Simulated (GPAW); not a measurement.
**Collinear magnetic orders of 2 ML Fe on Re(0001), hcp site, 3 substrate layers with GPAW**

Wanted: the moments of 2 ML Fe on Re(0001), hcp site, 3 substrate layers and the energy of each order that was tried.

Method: revPBE; plane waves with GPAW's PAW setups, scalar-relativistic, in GPAW 26.7.0.

## 1. The structure

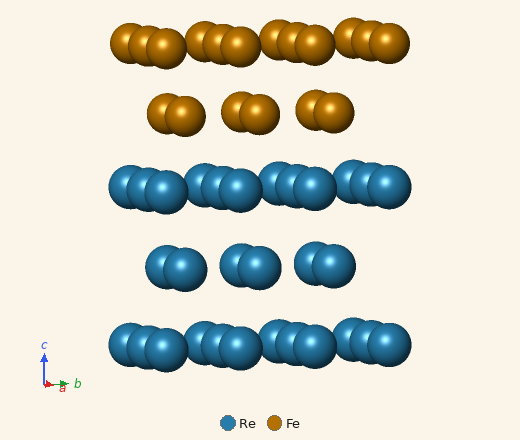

Start, viewed from the side, with the c axis up; rhenium blue, iron orange. 2×3×1 cells are drawn. Some periodic images of atoms are drawn too.

The cell holds 5 atoms: 3 Re and 2 Fe. Its edges and angles: a = 2.761 Å, b = 2.761 Å, c = 22.515 Å, α = 90.0°, β = 90.0°, γ = 120.0°. pseudomorphic film on the substrate's lattice, hard-sphere layer spacings, unrelaxed, 14 A of vacuum. Vacuum lies along c.

Coordinates:

```cif
data_structure
_symmetry_space_group_name_H-M 'P 1'
_symmetry_Int_Tables_number 1
_cell_length_a 2.7608
_cell_length_b 2.7608
_cell_length_c 22.5151
_cell_angle_alpha 90.000
_cell_angle_beta 90.000
_cell_angle_gamma 120.000
_cell_volume 148.62
loop_
_atom_site_label
_atom_site_type_symbol
_atom_site_fract_x
_atom_site_fract_y
_atom_site_fract_z
_atom_site_occupancy
Re1 Re 0.00000 0.00000 0.31090 1
Re2 Re 0.66667 0.33333 0.40991 1
Re3 Re 0.00000 0.00000 0.50891 1
Fe4 Fe 0.66667 0.33333 0.60241 1
Fe5 Fe 0.00000 0.00000 0.68910 1
```

## 2. Start 1: ferro ++

The parallel start comes first: it fits the smallest cell, keeps the most symmetry and shows whether parallel moments form.

order1.py

```python
import json
import numpy as np
from ase import Atoms
from ase.parallel import paropen, parprint
from gpaw import GPAW

atoms = Atoms(['Re', 'Re', 'Re', 'Fe', 'Fe'],
    cell=[[2.7608, 0.0, 0.0],
         [-1.3804, 2.390923, 0.0],
         [0.0, 0.0, 22.515056]],
    scaled_positions=[[0.0, 0.0, 0.310903],
         [0.666667, 0.333333, 0.409908],
         [0.0, 0.0, 0.508913],
         [0.666667, 0.333333, 0.602406],
         [0.0, 0.0, 0.689097]],
    pbc=True,
    magmoms=[0.0, 0.0, 0.0, 2.8, 2.8])
atoms.calc = GPAW(mode={'name': 'pw', 'ecut': 550},
    xc='revPBE',
    kpts={'size': (12, 12, 1), 'gamma': True},
    occupations={'name': 'fermi-dirac', 'width': 0.005},
    convergence={'density': 1e-05, 'energy': 1e-05},
    maxiter=200,
    symmetry={'tolerance': 1e-4},
    txt='order1.txt')
e = atoms.get_potential_energy(force_consistent=True)
res = {'free_energy': e, 'energy_sigma0': atoms.get_potential_energy(), 'fermi_energy': atoms.calc.get_fermi_level()}
res['moments'] = atoms.get_magnetic_moments().tolist()
res['total'] = atoms.get_magnetic_moment()
parprint('site moments (muB):', np.round(res['moments'], 3))
parprint(f"total moment: {res['total']:.3f} muB")
parprint(f'free energy: {e:.6f} eV')
atoms.calc.write('order1.gpw')
with paropen('results.json', 'w') as f:
    json.dump(res, f)
```

Launch:

```bash
OMP_NUM_THREADS=1 mpirun -n 4 gpaw python order1.py > order1.log
```

Numbers of over 12 decimals in the logs are rounded to 6 here.

The log of the run:

```text
site moments (muB): [-0.084 -0.045 -0.215  2.338  2.876]
total moment: 4.889 muB
free energy: -48.427187 eV

--- order1.txt ---
Input parameters:
  mode=PW(ecut=550),
  convergence={'density': 1e-05, 'energy': 1e-05},
  kpts=MonkhorstPack(size=(12, 12, 1), gamma=True),
  maxiter=200,
  occupations=Occupations(name='fermi-dirac', width=0.005),
  symmetry=Symmetry(tolerance=0.0001),
  xc=XC(name='revPBE')

Diagonalizing LCAO Hamiltonian
Converting LCAO to pw mode

       Fe

           Fe

       Re

           Re

       Re

Atoms  # Å, Bohr magnetons
|   | symbol |        x |        y |         z |    initial magnetic moments |
|---|--------|----------|----------|-----------|-----------------------------|
| 0 |     Re | 0.000000 | 0.000000 |  6.999998 | ( 0.0000,  0.0000,  0.0000) |
| 1 |     Re | 1.380401 | 0.796974 |  9.229102 | ( 0.0000,  0.0000,  0.0000) |
| 2 |     Re | 0.000000 | 0.000000 | 11.458205 | ( 0.0000,  0.0000,  0.0000) |
| 3 |     Fe | 1.380401 | 0.796974 | 13.563205 | ( 0.0000,  0.0000,  2.8000) |
| 4 |     Fe | 0.000000 | 0.000000 | 15.515058 | ( 0.0000,  0.0000,  2.8000) |

Unit cell  # Å
| periodic |         x |        y |         z |   lengths |     angles |
|----------|-----------|----------|-----------|-----------|------------|
|      yes |  2.760800 | 0.000000 |  0.000000 |  2.760800 |  90.000000 |
|      yes | -1.380400 | 2.390923 |  0.000000 |  2.760800 |  90.000000 |
|      yes |  0.000000 | 0.000000 | 22.515056 | 22.515056 | 119.999999 |

Number of symmetries: 6

BZ-sampling:
  Number of BZ points: 144
  Number of IBZ points: 19

  Monkhorst-Pack size: [12, 12, 1]
  Monkhorst-Pack shift: [0.041667, 0.041667, 0.0]

K-points  # in reciprocal-cell coordinates
|     |                                coordinates |     weight |
|-----|--------------------------------------------|------------|
|   0 | ( -0.00000000,  -0.00000000,   0.00000000) | 0.00694444 |
|   1 | (  0.08333333,  -0.00000000,   0.00000000) | 0.04166667 |
|   2 | (  0.16666667,  -0.08333333,   0.00000000) | 0.04166667 |
|   3 | (  0.16666667,  -0.00000000,   0.00000000) | 0.04166667 |
|   4 | (  0.25000000,  -0.08333333,   0.00000000) | 0.08333333 |
|   5 | (  0.25000000,  -0.00000000,   0.00000000) | 0.04166667 |
|   6 | (  0.33333333,  -0.16666667,   0.00000000) | 0.04166667 |
|   7 | (  0.33333333,  -0.08333333,   0.00000000) | 0.08333333 |
|   8 | (  0.33333333,  -0.00000000,   0.00000000) | 0.04166667 |
|   9 | (  0.33333333,   0.33333333,   0.00000000) | 0.01388889 |
| ... |                                            |            |
|  18 | (  0.50000000,   0.50000000,   0.00000000) | 0.02083333 |

Plane wave coefficients: 4396
Cutoff: 550.0 eV

Spin-components: 2 (collinear spins)
Bands:           41
Projectors:      30
Spin-degeneracy: 1
Datatype:        complex128

Parallelization:
  kpt:    4
  domain: 1
  band:   1

Density:
  Valence electrons: 55.0
  Components: 2
  Grid points: [ 15  15 125]
  Charge: 0.0  # |e|

Potential:
  Grid points: [ 15  15 125]

species:
  Re:
    name:    Rhenium
    Z:       75.0
    valence: 13
    core:    62
    charge:  0.0  # [|e|]
    compensation charges:
      type: gauss
      rc: 0.42  # [Å]
      lmax: 2
    cutoffs:
      filter: 2.40  # [Å]
      core: 2.76  # [Å]
    projectors
    | kind |    occ | energy [eV] | rcut [Å] |
    |------|--------|-------------|----------|
    |   6s |  2.000 |      -5.860 |    1.376 |
    |   5p |  6.000 |     -46.997 |    1.376 |
    |   6p |  0.000 |      -1.290 |    1.376 |
    |   5d |  5.000 |      -5.332 |    1.307 |
    |    s |        |      21.351 |    1.376 |
    |    d |        |      21.880 |    1.307 |

    Using partial waves for Re as LCAO basis

  Fe:
    name:    Iron
    Z:       26.0
    valence: 8
    core:    18
    charge:  0.0  # [|e|]
    compensation charges:
      type: gauss
      rc: 0.33  # [Å]
      lmax: 2
    cutoffs:
      filter: 2.06  # [Å]
      core: 2.67  # [Å]
    projectors
    | kind |    occ | energy [eV] | rcut [Å] |
    |------|--------|-------------|----------|
    |   4s |  2.000 |      -5.229 |    1.164 |
    |   4p |  0.000 |      -1.300 |    1.058 |
    |   3d |  6.000 |      -7.449 |    1.058 |
    |    s |        |      21.982 |    1.164 |
    |    p |        |      25.911 |    1.058 |
    |    d |        |      19.763 |    1.058 |

    Using partial waves for Fe as LCAO basis

Reference energy: -1430338.098864  # eV

eigensolver:
  PPCG
  Converge bands: occupied
  niter=2

density mixing:
  MSR1-Mixer
  Pratt-step length: 0.05
  Maximum mixing coefficient: 0.75
  Old densities: 10
  SVD Regularization: 0.005
  Good broyden scale: 1.0
  Trust region scale: 1.0
  Backstep threshold: 4.0
  History deletion threshold: 6.0
  Fourier metric: weight=20.0, sigma=0.015

occupation numbers:
  Fermi-Dirac:
    width: 0.0050  # eV

poisson solver:
  ecut: 4400.0  # eV

xc functional:
  name: revPBE with 2 nearest neighbor stencil

convergence criteria:
- Maximum integral of absolute [dens]ity change: 1e-05 electrons / valence electron
- Maximum [total energy] change in last 3 cyles: 1e-05 eV / valence electron
- Maximum integral of absolute [eigenst]ate change: 4e-08 eV^2 / valence electron
maximum number of iterations: 200

SCF iterations
|iter     |      energy | eigst |  dens |  magmom |
|---------|-------------|-------|-------|---------|
|iter:   1|       0s |  -52.535979 | +0.34 |       |  +5.6070|
|iter:   2|       2s | -114.475612 | +0.04 | -0.75 |  +5.4964|
|iter:   3|       5s |  -49.345444 | -0.55 | -0.33 |  +5.5144|
|iter:   4|       7s |  -49.089055 | -1.92 | -1.08 |  +5.5202|
|iter:   5|      10s |  -48.741915 | -1.44 | -1.08 |  +5.4053|
|iter:   6|      12s |  -48.517459 | -2.07 | -1.18 |  +5.3946|
|iter:   7|      15s |  -48.648232 | -2.00 | -1.24 |  +5.3300|
|iter:   8|      17s |  -48.352577 | -1.98 | -1.16 |  +5.2997|
|iter:   9|      20s |  -48.314741 | -2.44 | -1.39 |  +5.2283|
|iter:  10|      22s |  -48.334332 | -2.56 | -1.46 |  +5.1650|
[... 17 iterations left out ...]
|iter:  28|      68s |  -48.426898c| -7.15 | -4.09 |  +4.8920|
|iter:  29|      71s |  -48.426897c| -7.28 | -4.12 |  +4.8902|
|iter:  30|      73s |  -48.426898c| -7.54c| -4.18 |  +4.8896|
|iter:  31|      76s |  -48.426902c| -7.32 | -4.36 |  +4.8890|
|iter:  32|      78s |  -48.426898c| -7.64c| -4.10 |  +4.8893|
|iter:  33|      80s |  -48.426898c| -8.17c| -4.74 |  +4.8894|
|iter:  34|      81s |  -48.426898c| -8.38c| -5.00 |  +4.8893|
|iter:  35|      82s |  -48.426899c| -8.47c| -4.97 |  +4.8894|
|iter:  36|      83s |  -48.426898c| -8.45c| -4.87 |  +4.8894|
|iter:  37|      85s |  -48.426898c| -9.14c| -5.22c|  +4.8894|

Converged in 37 steps
Energy contributions relative to reference atoms: (reference = -1430338.098864)

Energy contributions:
  Kinetic:          11.934334
  Coulomb:         -16.180203
  Zero:              0.288207
  External:          0.000000
  Xc:              -44.468947
  Entropy:          -0.000578
  Spinorbit:         0.000000
  ----------------------------
  Free energy:     -48.427187
  Extrapolated:    -48.426898

dipole moment: (-7.083501, -25.586754, 0.068060)  # |e|*Ang

Total magnetic moment: (0.000000, 0.000000, 4.889373)

Local magnetic moments
|        x |        y |         z |
|----------|----------|-----------|
| 0.000000 | 0.000000 | -0.084166 |  # Re   0
| 0.000000 | 0.000000 | -0.045436 |  # Re   1
| 0.000000 | 0.000000 | -0.214869 |  # Re   2
| 0.000000 | 0.000000 |  2.337677 |  # Fe   3
| 0.000000 | 0.000000 |  2.876038 |  # Fe   4

Fermi level: 3.564
Eigenvalues  # (at kpt = [-0.000, -0.000, 0.000])
| band index |      eig [eV] | occ [0-1] |      eig [eV] | occ [0-1] |
|------------|---------------|-----------|---------------|-----------|
|          0 |       -38.781 |     1.000 |       -38.847 |     1.000 |
|        ... |               |           |               |           |
|         22 |         1.717 |     1.000 |         2.842 |     1.000 |
|         23 |         1.801 |     1.000 |         3.257 |     1.000 |
|         24 |         1.900 |     1.000 |         3.257 |     1.000 |
|         25 |         1.900 |     1.000 |         3.507 |     1.000 |
|         26 |         2.058 |     1.000 |         3.507 |     1.000 |
|         27 |         2.058 |     1.000 |         3.577 |     0.070 |
|         28 |         2.496 |     1.000 |         3.844 |     0.000 |
|         29 |         2.496 |     1.000 |         4.184 |     0.000 |
|         30 |         2.867 |     1.000 |         4.184 |     0.000 |
|         31 |         2.867 |     1.000 |         4.248 |     0.000 |
|         32 |         3.343 |     1.000 |         4.791 |     0.000 |
|         33 |         4.120 |     0.000 |         4.791 |     0.000 |
|         34 |         4.586 |     0.000 |         5.213 |     0.000 |
|         35 |         4.586 |     0.000 |         5.214 |     0.000 |
|         36 |         5.942 |     0.000 |         5.919 |     0.000 |
|         37 |         5.942 |     0.000 |         5.919 |     0.000 |
|        ... |               |           |               |           |
|         40 |         7.604 |     0.000 |         7.683 |     0.000 |

No gap
No difference between direct/indirect transitions
```

Elapsed: 91 s, on 4 MPI ranks of Arm Neoverse V2, shared host; peak memory 1.1 GiB; 6.1 min of CPU time.

Spin moment in the augmentation sphere by atom:

| atom | spin moment in the augmentation sphere (μB) |
| --- | --- |
| Re1 | -0.08 |
| Re2 | -0.05 |
| Re3 | -0.21 |
| Fe4 | 2.34 |
| Fe5 | 2.88 |

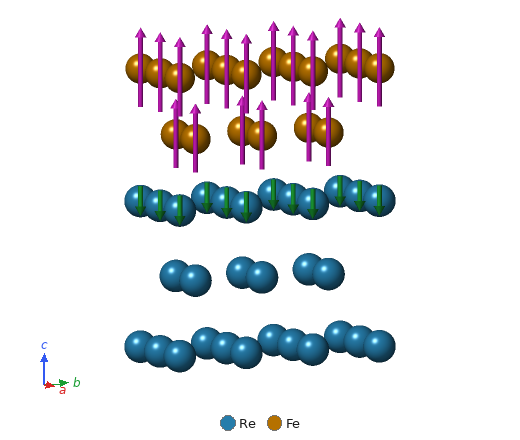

Spin moment in the augmentation sphere as arrows, the longest 2.88 μB. Up and down stand for the sign. Arrows give size and sign along the axis of quantisation, drawn up and down the page. Each arrow also spans its atom, so small moments look longer than they are. The two directions have two colours. 2×3×1 cells are drawn. Some periodic images of atoms are drawn too.

Numbers from this step:

- magnetization: 4.889 μB
- final state: ferromagnetic

After 37 cycles the largest moment stands at 2.88 μB.

(Continued in part 2 of 2.)

[Logs and program files are shortened in this print: banners, set-up blocks, solver, clock and traceback lines can be left out without a mark of their own.]

[Logs are printed without paths, hosts, clocks, repeated set-up lines and the standing remarks that a program may print on its own settings, such as how far it seeks lower states.]

[Hosts, paths, dates, database ids (printed as entryN), source tags and the programs' standing remarks are cut or masked in the printed files.]

[Where a cell is said to come from a database of computed structures, the database is the Materials Project.]
